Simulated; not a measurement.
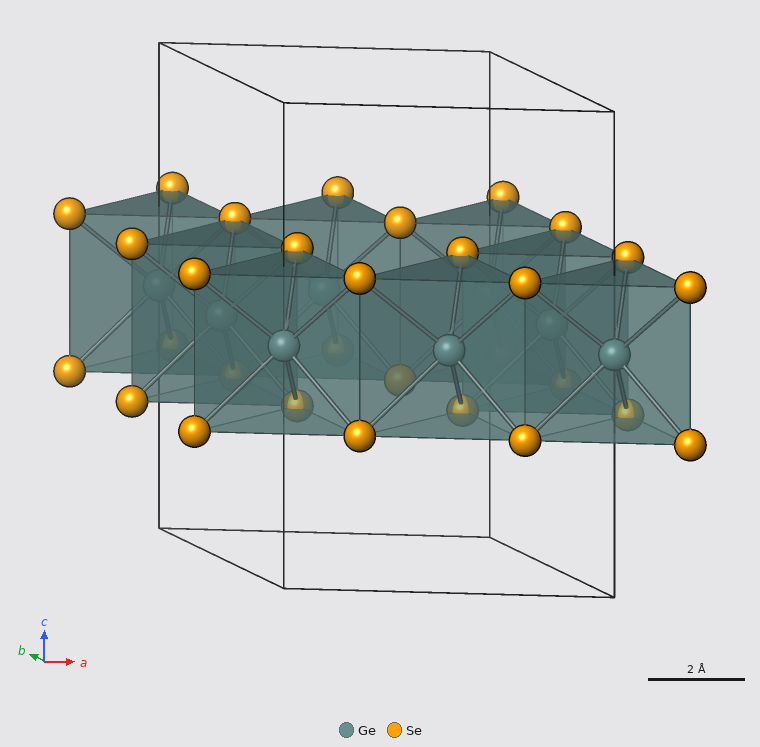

Figure 1. The structure as given in the input (polyhedral view of the cell of the calculation, with the vacuum cut short, seen slightly off an axis; polyhedra are completed across the faces of the cell). An atom can appear more than once, as a periodic image.

Geometry relaxation of Ge$_{3}$Se$_{8}$ (part 1 of 3)

The run: geometry relaxation of Ge$_{3}$Se$_{8}$ (slab, 11 atoms in the cell). Method and program: DFT PBE+D3(BJ), scalar-relativistic, plane waves, PAW, spin-polarised.

It belongs to a series of runs on one base structure; here: Ge vacancy, atoms relaxed.

The input:
```yaml
crystal:
  lattice:
    - [6.9873086332, 0.0, 0.0]
    - [-3.4936543166, 6.0511867805, 0.0]
    - [0.0, 0.0, 20.3617157979]
  atoms:
    - { symbol: Ge, position: [0.0, 0.0, 0.5000000007] }
    - { symbol: Ge, position: [0.0, 0.5, 0.5000000007] }
    - { symbol: Ge, position: [0.5, 0.0, 0.5000000007] }
    - { symbol: Se, position: [0.1666666667, 0.3333333333, 0.5825499145], spin: 0.5 }
    - { symbol: Se, position: [0.1666666667, 0.8333333333, 0.5825499145] }
    - { symbol: Se, position: [0.6666666667, 0.3333333333, 0.5825499145], spin: 0.5 }
    - { symbol: Se, position: [0.6666666667, 0.8333333333, 0.5825499145], spin: 0.5 }
    - { symbol: Se, position: [0.1666666667, 0.3333333333, 0.4174500855] }
    - { symbol: Se, position: [0.1666666667, 0.8333333333, 0.4174500855] }
    - { symbol: Se, position: [0.6666666667, 0.3333333333, 0.4174500855] }
    - { symbol: Se, position: [0.6666666667, 0.8333333333, 0.4174500855] }
basis:
  ecutwfc: 420.0
  fft_grid_basis: typed
kpoints:
  mp_grid: { grid: [6, 6, 1] }
hamiltonian:
  xc: pbe
  dispersion: d3bj
  pseudopotentials: { kind: paw }
scf:
  occupations: { method: gaussian, width: 0.05 }
output:
  forces: true
  eigenvalues: true
  populations: true
efield:
  axis: 3
  dipole_correction: true
  ramp_width: 0.04
magnetization:
  spin_polarized: true
relax:
  adjacent_minimum: "off"
  f_tol: 0.04
  max_steps: 40
```

Hardware: 4 threads of Intel Xeon (Sapphire Rapids), 32 GiB of memory available, shared host.

Run as:
```bash
dft run input.yaml --threads 4 --pin off --max-ram 8847MiB --backend cpu --events-out ev --progress --plain --runs-dir out
```

What the program printed:
```
Engine: dft, x86_64-unknown-linux-gnu
Pseudopotentials: kind: paw
Pseudopotential: Ge, paw, valence charge 14, recommended cutoff 420 eV (normal), Ge.paw
Pseudopotential: Se, paw, valence charge 16, recommended cutoff 420 eV (normal), Se.paw
Functional definition: PBE
  parameter kappa = 0.804
  parameter beta = 0.06672455060314922
  exchange = pbe_x(kappa = kappa, mu = beta*pi^2/3)
  correlation = pbe_c(beta = beta)
Crystal: 11 atoms, lattice volume = 860.924 Å³
Basis set: ecut = 420 eV, 16815 PW (Γ), exchange–correlation on 96×96×288 points (8 copies of the dense FFT grid, shifted against one another)
Bands: 103, of which v1, the nominal top of the filled ones, is band 85 counted from 1 (84 counted from 0)
Symmetry: 6 space group operations
k-points: 7 of 36 (time reversal used)
Non-local potential: Ge, projectors of the file, l = 0: 2, l = 1: 2, l = 2: 3, l = 3: 1
Non-local potential: Se, projectors of the file, l = 0: 2, l = 1: 2, l = 2: 3, l = 3: 1
PAW form: soft (Blöchl's): semilocal exchange-correlation on the pseudo side does not see the compensation charge
PAW one-centre angular grid: Ge, 590 points (default); XC on 64 Gauss nodes
PAW one-centre angular grid: Se, 590 points (default); XC on 64 Gauss nodes
Initial density: superposition of atomic densities (neutral atoms: chi_scale 0, normalization atom)
Starting moments: Σ|m| = 1.5 μB on 3 of 11 sites
Initial wavefunctions: pseudopotential atomic-orbital guess
Functional: x = pbe(κ = 0.804, μ = 0.2195149727645171), c = pbe(β = 0.06672455060314922)
iter 1 solved again at ethr=9.75e-4 eV; its pass at ethr=3.10e-3 eV (dr2=1.66e0 eV) is discarded
SCF iter   1: F=—  HF=-56636.548052 eV  |F-HF|=—  |Δ(HF+E_count)|=         —  Δρ=1.36e-2 (↑1.36e-2 ↓1.34e-2)  dr2=1.66e0  dr2_m=1.06e0  M=0.546 μB ∫|m|=0.577 μB  β_m=0.30  ethr=9.75e-4  p=0.000 e·Å  D=1.59e-12 V/Å  ΔV_dip=-0.00 eV  dr2_dipole=4.03e-5  V_vac-E_F(+/−)=6.03/6.03 eV  ⟨swp⟩=2.9  Hψ=7102  notcnv=0
efield: sawtooth ramp at fractional position 0.9800 (placed from the atoms, in the widest stretch of the axis that holds none; the zero of the levels goes with the place), width 0.0400; the density the first Hamiltonian is built on has a dipole p = 0.000 e·Å; the dipole correction subtracts the counter field D = 1.59e-12 V/Å, which shifts the + side's vacuum level by -0.00 eV against the − side's; the planar-averaged density in the ramp window peaks in size at 1.5e-6 e/Å³
preconditioner: auto → LDOS  [metal: Δε(μ)=0.014 eV  Ē_g=9.321 eV  σ=0.050 eV  W_gap=0.15  n_scr=126 (ndim 8)  ℏωp=9.8 eV  f_vac=0.658  D(μ)=16.92/eV (n_scr^D=96)]
spin=Collinear: LDOS preconditioning applied to the charge; magnetization (m = ρ↑ − ρ↓) channel mixes plain (no charge-response kernel on spin).
SCF iter   2: F=—  HF=-56636.389845 eV  |F-HF|=—  |Δ(HF+E_count)|=   1.58e-1  Δρ=9.57e-3 (↑9.57e-3 ↓9.34e-3)  dr2=7.99e-1  dr2_m=5.25e-1  M=0.550 μB ∫|m|=0.583 μB  β_m=0.30  ethr=9.75e-4  p=-0.000 e·Å  D=-8.49e-6 V/Å  ΔV_dip=0.00 eV  dr2_dipole=5.89e-5  V_vac-E_F(+/−)=5.96/5.96 eV  ⟨swp⟩=2.4  Hψ=1691  notcnv=0  κ⁻¹=1.0e0(r=1)
SCF iter   3: F=—  HF=-56636.268868 eV  |F-HF|=—  |Δ(HF+E_count)|=   1.21e-1  Δρ=5.91e-3 (↑5.91e-3 ↓5.86e-3)  dr2=8.15e-2  dr2_m=2.59e-1  M=0.663 μB ∫|m|=0.695 μB  β_m=0.30  ethr=4.70e-4  p=-0.000 e·Å  D=-1.34e-5 V/Å  ΔV_dip=0.00 eV  dr2_dipole=1.02e-4  V_vac-E_F(+/−)=5.82/5.82 eV  ⟨swp⟩=3.0  Hψ=2198  notcnv=0  κ⁻¹=3.2e-3(r=2)
SCF iter   4: F=—  HF=-56636.281326 eV  |F-HF|=—  |Δ(HF+E_count)|=   1.25e-2  Δρ=4.05e-3 (↑4.04e-3 ↓4.05e-3)  dr2=7.81e-3  dr2_m=1.28e-1  M=0.654 μB ∫|m|=0.685 μB  β_m=0.30  ethr=4.80e-5  p=0.000 e·Å  D=2.73e-5 V/Å  ΔV_dip=-0.00 eV  dr2_dipole=4.96e-5  V_vac-E_F(+/−)=5.79/5.79 eV  ⟨swp⟩=2.0  Hψ=2368  notcnv=0  defer=180  κ⁻¹=1.1e-3(r=3)
SCF iter   5: F=—  HF=-56636.287864 eV  |F-HF|=—  |Δ(HF+E_count)|=   6.54e-3  Δρ=2.86e-3 (↑2.85e-3 ↓2.86e-3)  dr2=4.13e-3  dr2_m=6.33e-2  M=0.685 μB ∫|m|=0.717 μB  β_m=0.30  ethr=4.59e-6  p=0.000 e·Å  D=2.24e-5 V/Å  ΔV_dip=-0.00 eV  dr2_dipole=3.82e-5  V_vac-E_F(+/−)=5.78/5.78 eV  ⟨swp⟩=2.0  Hψ=1896  notcnv=0  defer=180  κ⁻¹=3.6e-4(r=4)
SCF iter   6: F=—  HF=-56636.293043 eV  |F-HF|=—  |Δ(HF+E_count)|=   5.18e-3  Δρ=2.00e-3 (↑2.00e-3 ↓2.00e-3)  dr2=3.19e-4  dr2_m=3.14e-2  M=0.695 μB ∫|m|=0.727 μB  β_m=0.30  ethr=2.43e-6  p=0.000 e·Å  D=2.56e-5 V/Å  ΔV_dip=-0.00 eV  dr2_dipole=1.26e-5  V_vac-E_F(+/−)=5.76/5.77 eV  ⟨swp⟩=2.0  Hψ=1682  notcnv=0  defer=180  κ⁻¹=7.2e-5(r=5)
SCF iter   7: F=—  HF=-56636.295326 eV  |F-HF|=—  |Δ(HF+E_count)|=   2.28e-3  Δρ=1.41e-3 (↑1.41e-3 ↓1.41e-3)  dr2=6.01e-5  dr2_m=1.57e-2  M=0.718 μB ∫|m|=0.751 μB  β_m=1.20  ethr=1.88e-7  p=0.000 e·Å  D=1.65e-5 V/Å  ΔV_dip=-0.00 eV  dr2_dipole=4.53e-6  V_vac-E_F(+/−)=5.76/5.76 eV  ⟨swp⟩=2.5  Hψ=2227  notcnv=0  defer=180
Mixer restart at iter 7: flushing history
spin-set hold released at iteration 7 (site moments contracting): the magnetisation degrees of freedom join the quasi-Newton model from the next iteration; the mixer history was flushed
SCF iter   8: F=—  HF=-56636.294153 eV  |F-HF|=—  |Δ(HF+E_count)|=   1.17e-3  Δρ=3.32e-4 (↑3.32e-4 ↓3.28e-4)  dr2=3.31e-5  dr2_m=8.53e-4  M=0.799 μB ∫|m|=0.835 μB  β_m=0.32  ethr=2.35e-8  p=0.000 e·Å  D=1.21e-5 V/Å  ΔV_dip=-0.00 eV  dr2_dipole=1.00e-8  V_vac-E_F(+/−)=5.76/5.76 eV  ⟨swp⟩=12.7  Hψ=7503  notcnv=0
density mixer auto → msr1: a metal under ldos (density of states about μ 1.48 of a free-electron gas's, 126 screened modes)
SCF iter   9: F=—  HF=-56636.296345 eV  |F-HF|=—  |Δ(HF+E_count)|=   2.19e-3  Δρ=3.48e-4 (↑3.48e-4 ↓3.44e-4)  dr2=2.69e-5  dr2_m=9.40e-4  M=0.839 μB ∫|m|=0.876 μB  β_m=0.65  ethr=1.95e-8  p=0.000 e·Å  D=5.38e-6 V/Å  ΔV_dip=-0.00 eV  dr2_dipole=1.59e-7  V_vac-E_F(+/−)=5.76/5.76 eV  ⟨swp⟩=8.3  Hψ=5353  notcnv=0
SCF iter  10: F=—  HF=-56636.299605 eV  |F-HF|=—  |Δ(HF+E_count)|=   3.26e-3  Δρ=2.09e-4 (↑2.09e-4 ↓2.03e-4)  dr2=2.25e-5  dr2_m=3.32e-4  M=0.964 μB ∫|m|=1.007 μB  β_m=0.83  ethr=1.58e-8  p=-0.000 e·Å  D=-6.75e-6 V/Å  ΔV_dip=0.00 eV  dr2_dipole=4.97e-7  V_vac-E_F(+/−)=5.75/5.75 eV  ⟨swp⟩=10.9  Hψ=6201  notcnv=0
SCF iter  11: F=—  HF=-56636.300570 eV  |F-HF|=—  |Δ(HF+E_count)|=   9.64e-4  Δρ=2.20e-4 (↑2.20e-4 ↓2.15e-4)  dr2=2.68e-5  dr2_m=3.69e-4  M=1.086 μB ∫|m|=1.134 μB  β_m=0.91  ethr=1.32e-8  p=-0.000 e·Å  D=-9.36e-6 V/Å  ΔV_dip=0.00 eV  dr2_dipole=5.58e-7  V_vac-E_F(+/−)=5.75/5.75 eV  ⟨swp⟩=8.2  Hψ=5457  notcnv=0
SCF iter  12: F=-56636.303028 eV  HF=-56636.302615 eV  |F-HF|=4.13e-4  |Δ(HF+E_count)|=   2.04e-3  Δρ=2.15e-4 (↑2.15e-4 ↓2.12e-4)  dr2=4.30e-5  dr2_m=3.54e-4  M=1.325 μB ∫|m|=1.385 μB  β_m=0.96  ethr=1.32e-8  p=-0.000 e·Å  D=-8.04e-6 V/Å  ΔV_dip=0.00 eV  dr2_dipole=4.82e-7  V_vac-E_F(+/−)=5.74/5.74 eV  ⟨swp⟩=9.3  Hψ=6325  notcnv=0
SCF iter  13: F=-56636.304368 eV  HF=-56636.304301 eV  |F-HF|=6.70e-5  |Δ(HF+E_count)|=   1.69e-3  Δρ=1.36e-4 (↑1.36e-4 ↓1.22e-4)  dr2=6.07e-5  dr2_m=1.20e-4  M=1.512 μB ∫|m|=1.585 μB  β_m=0.32  ethr=1.32e-8  p=0.000 e·Å  D=4.59e-7 V/Å  ΔV_dip=-0.00 eV  dr2_dipole=3.51e-7  V_vac-E_F(+/−)=5.73/5.73 eV  ⟨swp⟩=3.7  Hψ=2870  notcnv=0
SCF iter  14: F=-56636.304639 eV  HF=-56636.304575 eV  |F-HF|=6.41e-5  |Δ(HF+E_count)|=   2.74e-4  Δρ=1.08e-4 (↑1.08e-4 ↓1.03e-4)  dr2=6.83e-5  dr2_m=7.39e-5  M=1.664 μB ∫|m|=1.753 μB  β_m=0.72  ethr=1.32e-8  p=0.000 e·Å  D=7.93e-6 V/Å  ΔV_dip=-0.00 eV  dr2_dipole=5.20e-7  V_vac-E_F(+/−)=5.72/5.72 eV  ⟨swp⟩=3.8  Hψ=2927  notcnv=0
SCF iter  15: F=-56636.304562 eV  HF=-56636.304378 eV  |F-HF|=1.84e-4  |Δ(HF+E_count)|=   1.97e-4  Δρ=1.45e-4 (↑1.45e-4 ↓1.41e-4)  dr2=2.24e-5  dr2_m=1.58e-4  M=1.683 μB ∫|m|=1.775 μB  β_m=0.72  ethr=1.32e-8  p=0.000 e·Å  D=5.96e-6 V/Å  ΔV_dip=-0.00 eV  dr2_dipole=1.07e-7  V_vac-E_F(+/−)=5.71/5.71 eV  ⟨swp⟩=7.4  Hψ=6087  notcnv=0  recentre
SCF iter  16: F=-56636.304752 eV  HF=-56636.304754 eV  |F-HF|=1.77e-6  |Δ(HF+E_count)|=   3.76e-4  Δρ=2.15e-5 (↑2.15e-5 ↓1.62e-5)  dr2=7.84e-6  dr2_m=1.16e-6  M=1.618 μB ∫|m|=1.701 μB  β_m=0.71  ethr=1.32e-8  p=0.000 e·Å  D=2.80e-6 V/Å  ΔV_dip=-0.00 eV  dr2_dipole=9.82e-8  V_vac-E_F(+/−)=5.72/5.72 eV  ⟨swp⟩=8.9  Hψ=5572  notcnv=0
SCF iter  17: F=-56636.304756 eV  HF=-56636.304756 eV  |F-HF|=9.00e-8  |Δ(HF+E_count)|=   2.08e-6  Δρ=7.69e-6 (↑7.69e-6 ↓5.95e-6)  dr2=9.97e-7  dr2_m=1.52e-7  M=1.619 μB ∫|m|=1.703 μB  β_m=0.70  ethr=4.61e-9  p=0.000 e·Å  D=5.30e-7 V/Å  ΔV_dip=-0.00 eV  dr2_dipole=6.62e-9  V_vac-E_F(+/−)=5.72/5.72 eV  ⟨swp⟩=8.1  Hψ=4111  notcnv=0
SCF iter  18: F=-56636.304756 eV  HF=-56636.304756 eV  |F-HF|=1.05e-7  |Δ(HF+E_count)|=   1.90e-7  Δρ=3.42e-6 (↑3.23e-6 ↓3.42e-6)  dr2=7.17e-8  dr2_m=7.23e-8  M=1.621 μB ∫|m|=1.705 μB  ethr=5.86e-10  p=0.000 e·Å  D=4.70e-8 V/Å  ΔV_dip=-0.00 eV  dr2_dipole=6.34e-10  V_vac-E_F(+/−)=5.72/5.72 eV  ⟨swp⟩=7.1  Hψ=3422  notcnv=0
at 1 of the mixer's solves, the last at iteration 11, it left a direction of its history that read negative out of its fit and stepped the other way along it
SCF 1 converged in 18 iterations: F = -56636.304756 eV  dr2 = 7.17e-8
  greatest PAW one-centre occupation: 1.000 electrons in one spin orbital (limit 2), on the Se atom at site 5 (counted from 0), in its partial waves of l = 2
relax step   1: F+E_penalty+E_count = -56636.30475626 eV  Δ(F+E_penalty+E_count) = +0.000e0 eV  max|allowed force component| = 2.887e-1 eV/Å  Δτ_max = 0.0000 Å  (18 SCF iters, dr2 threshold 4.00e-5 eV, accepted)
Initial density: handed on by an earlier stage of this run
Starting moments: Σ|m| = 1.5 μB on 3 of 11 sites; this step starts from the density that it was given
Initial wavefunctions: those handed on with the density
iter 1 solved again at ethr=5.46e-6 eV; its pass at ethr=3.10e-3 eV (dr2=9.29e-3 eV) is discarded
SCF iter   1: F=—  HF=-56636.327489 eV  |F-HF|=—  |Δ(HF+E_count)|=         —  Δρ=1.30e-3 (↑1.29e-3 ↓1.30e-3)  dr2=9.87e-3  dr2_m=9.78e-3  M=1.613 μB ∫|m|=1.700 μB  β_m=1.20  ethr=5.46e-6  p=0.000 e·Å  D=4.75e-8 V/Å  ΔV_dip=-0.00 eV  dr2_dipole=8.97e-7  V_vac-E_F(+/−)=5.72/5.72 eV  ⟨swp⟩=2.1  Hψ=4147  notcnv=0  defer=176
efield: sawtooth ramp at fractional position 0.9800 (handed on by an earlier solve), width 0.0400; the density the first Hamiltonian is built on has a dipole p = 0.000 e·Å; the dipole correction subtracts the counter field D = 4.75e-8 V/Å, which shifts the + side's vacuum level by -0.00 eV against the − side's; the planar-averaged density in the ramp window peaks in size at 7.2e-6 e/Å³
preconditioner: auto → LDOS  [metal: Δε(μ)=0.067 eV  Ē_g=9.280 eV  σ=0.050 eV  W_gap=0.49  n_scr=126 (ndim 8)  ℏωp=9.8 eV  f_vac=0.664  D(μ)=9.39/eV (n_scr^D=50)]
spin=Collinear: LDOS preconditioning applied to the charge; magnetization (m = ρ↑ − ρ↓) channel mixes plain (no charge-response kernel on spin).
SCF iter   2: F=—  HF=-56636.332265 eV  |F-HF|=—  |Δ(HF+E_count)|=   4.78e-3  Δρ=5.35e-4 (↑4.43e-4 ↓5.35e-4)  dr2=5.03e-3  dr2_m=2.99e-4  M=1.601 μB ∫|m|=1.689 μB  β_m=1.20  ethr=5.46e-6  p=-0.000 e·Å  D=-1.43e-5 V/Å  ΔV_dip=0.00 eV  dr2_dipole=1.06e-7  V_vac-E_F(+/−)=5.72/5.72 eV  ⟨swp⟩=2.0  Hψ=1682  notcnv=0  defer=176  κ⁻¹=1.0e0(r=1)
preconditioner: auto → Resta (q_TF=auto, 2.082 Å⁻¹)  ε∞=2.1  [insulator: Δε(μ)=0.076 eV  Ē_g=9.280 eV  σ=0.050 eV  W_gap=0.56  n_scr=126 (ndim 8)  ℏωp=9.8 eV  f_vac=0.664  D(μ)=9.35/eV (n_scr^D=50)  ε∞_Penn≈2.1  vacuum switching on, ρ_ref=6.2e-3 e/Å³]
spin=Collinear: Resta preconditioning applied to the charge; magnetization (m = ρ↑ − ρ↓) channel mixes plain (no charge-response kernel on spin).
density mixer auto → broyden: gapped, with many states about μ (density of states about μ 1.46 of a free-electron gas's, 126 screened modes)
SCF iter   3: F=—  HF=-56636.332015 eV  |F-HF|=—  |Δ(HF+E_count)|=   2.50e-4  Δρ=3.24e-4 (↑3.05e-4 ↓3.24e-4)  dr2=1.87e-3  dr2_m=1.57e-5  M=1.589 μB ∫|m|=1.677 μB  β_m=1.20  ethr=2.96e-6  p=0.000 e·Å  D=1.87e-5 V/Å  ΔV_dip=-0.00 eV  dr2_dipole=6.56e-7  V_vac-E_F(+/−)=5.71/5.71 eV  ⟨swp⟩=2.0  Hψ=1415  notcnv=0  defer=176  κ⁻¹=1.2e-1(r=2)
SCF iter   4: F=—  HF=-56636.331792 eV  |F-HF|=—  |Δ(HF+E_count)|=   2.23e-4  Δρ=1.43e-4 (↑1.43e-4 ↓1.30e-4)  dr2=3.73e-4  dr2_m=3.31e-6  M=1.583 μB ∫|m|=1.669 μB  β_m=1.20  ethr=1.10e-6  p=-0.000 e·Å  D=-7.93e-5 V/Å  ΔV_dip=0.00 eV  dr2_dipole=1.03e-5  V_vac-E_F(+/−)=5.70/5.70 eV  ⟨swp⟩=2.0  Hψ=1490  notcnv=0  defer=176  κ⁻¹=3.8e-2(r=3)
SCF iter   5: F=—  HF=-56636.331826 eV  |F-HF|=—  |Δ(HF+E_count)|=   3.39e-5  Δρ=6.53e-5 (↑6.53e-5 ↓6.47e-5)  dr2=5.36e-4  dr2_m=2.69e-6  M=1.585 μB ∫|m|=1.670 μB  β_m=1.20  ethr=2.19e-7  p=0.001 e·Å  D=2.90e-4 V/Å  ΔV_dip=-0.01 eV  dr2_dipole=1.26e-4  V_vac-E_F(+/−)=5.69/5.70 eV  ⟨swp⟩=2.0  Hψ=1502  notcnv=0  defer=176  κ⁻¹=3.5e-2(r=4)
SCF iter   6: F=—  HF=-56636.331811 eV  |F-HF|=—  |Δ(HF+E_count)|=   1.42e-5  Δρ=4.39e-5 (↑3.93e-5 ↓4.39e-5)  dr2=4.69e-5  dr2_m=1.62e-6  M=1.586 μB ∫|m|=1.671 μB  β_m=1.20  ethr=2.19e-7  p=-0.000 e·Å  D=-3.06e-5 V/Å  ΔV_dip=0.00 eV  dr2_dipole=1.70e-6  V_vac-E_F(+/−)=5.70/5.70 eV  ⟨swp⟩=2.0  Hψ=1402  notcnv=0  defer=176  κ⁻¹=1.0e-3(r=5)
SCF iter   7: F=—  HF=-56636.331824 eV  |F-HF|=—  |Δ(HF+E_count)|=   1.22e-5  Δρ=1.91e-5 (↑1.91e-5 ↓1.66e-5)  dr2=9.08e-6  dr2_m=1.26e-7  M=1.590 μB ∫|m|=1.676 μB  β_m=1.20  ethr=2.76e-8  p=0.000 e·Å  D=1.47e-6 V/Å  ΔV_dip=-0.00 eV  dr2_dipole=6.42e-9  V_vac-E_F(+/−)=5.70/5.70 eV  ⟨swp⟩=2.0  Hψ=1682  notcnv=0  defer=176  κ⁻¹=1.8e-4(r=6)
iter 8 did not close the SCF: its close was put off for a magnetic moment that had not settled (scf_convergence_deferred on its scf_iter line)
SCF iter   8: F=-56636.331828 eV  HF=-56636.331827 eV  |F-HF|=5.95e-7  |Δ(HF+E_count)|=   3.40e-6  Δρ=6.45e-6 (↑5.42e-6 ↓6.45e-6)  dr2=6.79e-7  dr2_m=4.50e-8  M=1.591 μB ∫|m|=1.677 μB  β_m=1.20  ethr=3.06e-9  p=-0.000 e·Å  D=-1.36e-6 V/Å  ΔV_dip=0.00 eV  dr2_dipole=1.27e-9  V_vac-E_F(+/−)=5.70/5.70 eV  ⟨swp⟩=12.4  Hψ=6028  notcnv=0  κ⁻¹=1.7e-5(r=7)
SCF iter   9: F=-56636.331828 eV  HF=-56636.331828 eV  |F-HF|=2.59e-7  |Δ(HF+E_count)|=   4.90e-7  Δρ=3.68e-6 (↑3.46e-6 ↓3.68e-6)  dr2=2.31e-7  dr2_m=5.76e-9  M=1.590 μB ∫|m|=1.676 μB  ethr=4.00e-10  p=-0.000 e·Å  D=-8.72e-8 V/Å  ΔV_dip=0.00 eV  dr2_dipole=2.70e-10  V_vac-E_F(+/−)=5.70/5.70 eV  ⟨swp⟩=5.1  Hψ=3685  notcnv=0
SCF 2 converged in 9 iterations: F = -56636.331828 eV  dr2 = 2.31e-7
[... from here on the iterations of each SCF are left out, up to the last one ...]
relax step   2: F+E_penalty+E_count = -56636.33182778 eV  Δ(F+E_penalty+E_count) = -2.707e-2 eV  max|allowed force component| = 1.663e-1 eV/Å  Δτ_max = 0.0368 Å  (9 SCF iters, dr2 threshold 5.21e-6 eV, accepted)
[... from here on the SCF iterations and repeated set-up lines of each step are left out, up to the last step ...]
SCF 3 converged in 11 iterations: F = -56636.341257 eV  dr2 = 7.83e-10
```

Run time: the PBE+D3(BJ) relaxation behind this (11 atoms in its input) needed 6.1 min on 4 threads of Intel Xeon Platinum 8488C (Sapphire Rapids). The machine was shared, so the time is rough. The program was a development build.
